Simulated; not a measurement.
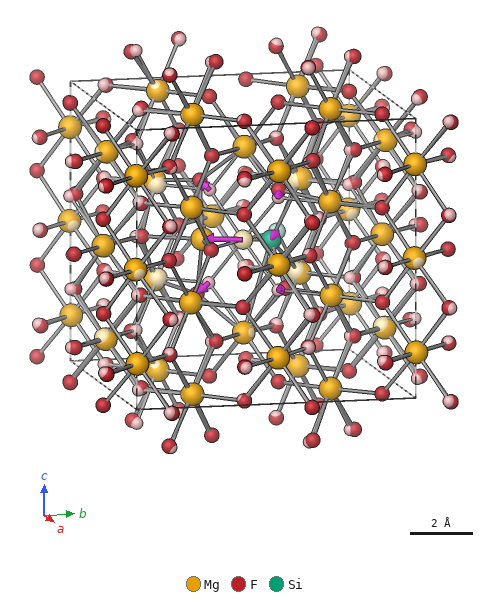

This is a relaxation of a defect cell of composition Mg24F47Si. The starting structure is drawn faded, the final one solid; purple arrows show the displacements, at their true length.

The picture is a ball-and-stick view of the cell of the calculation (origin shifted), seen slightly off an axis.

The atoms of the start lie slightly off their symmetric places, so part of the fall in energy undoes that.

Level of theory: DFT, PBEsol, PAW, plane waves. (plane-wave cutoff 420 eV; k-point mesh 1 × 1 × 1; mesh shifted by (0.25, 0.25, 0.25); collinear spin; atoms relaxed in a fixed cell; force threshold 0.03 eV/Å; at most 80 steps)

### Which element moves most?

Magnesium: up to 1.32 Å, against 0.80 Å for silicon.

### What happened in the run?

The largest move is that of a Mg atom, 1.32 Å along [−1 −3 0]. By element the largest moves are Mg 1.32 Å, Si 0.80 Å, F 0.55 Å. The cell doesn't change. Near-neighbour distances that change, for instance: F–Mg 3.526 → 2.054 Å, F–Mg 1.990 → 3.166 Å, F–Mg 2.019 → 3.126 Å, F–Si 2.813 → 1.948 Å. New bonds form, among them: F–Mg (3.53 → 2.05 Å). Bonds break, among them: F–Mg (1.99 → 3.17 Å), F–Mg (2.02 → 3.13 Å). Among the angles between lasting bonds that change: F–Mg–Si 179.0° → 104.7°, F–Mg–F 99.1° → 145.3°, Mg–F–Mg 131.2° → 97.1°. After 32 geometry steps the energy has fallen by 6.021 eV per cell of the calculation. The largest force component goes from 7.7 to 0.018 eV/Å.

Timing: the PBEsol relaxation behind this (72 atoms in its input) needed 28 s of wall time on one NVIDIA GB200 GPU, with 8 threads of Arm Neoverse V2. Launch command: `dft run in.yaml --threads 8 --pin off --max-ram 118750MiB --runs-dir r --events-out ev --progress --plain --backend cuda --devices 0, --max-vram 170GiB`. The host was shared, so the time is rough. The program was a development build.
